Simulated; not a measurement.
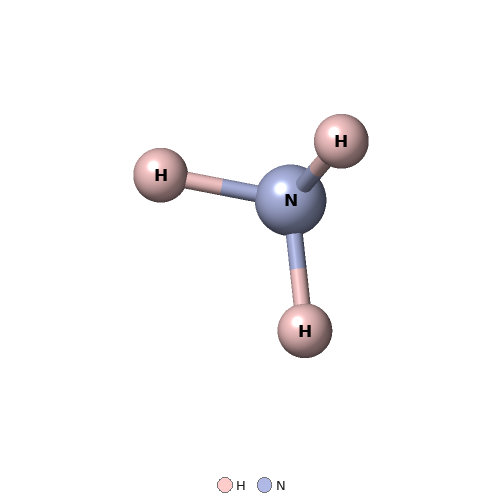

Harmonic vibrations computed with RKS PBE0-D4/def2-TZVP at a stationary point of the same level.

### How many imaginary frequencies does it have?

A minimum: no imaginary frequency, and the lowest mode lies at 1031 cm⁻¹.

### How many vibrational modes are there, and where do they lie?

6 modes: 1031, 1670, 1670, 3502, 3631, 3631 cm⁻¹.

Timing: the PBE0-D4/def2-TZVP vibrational analysis behind this (4 atoms in its input) took 1.9 s on 8 threads of Arm Neoverse V1. The host was shared with other jobs. The program was a development build.
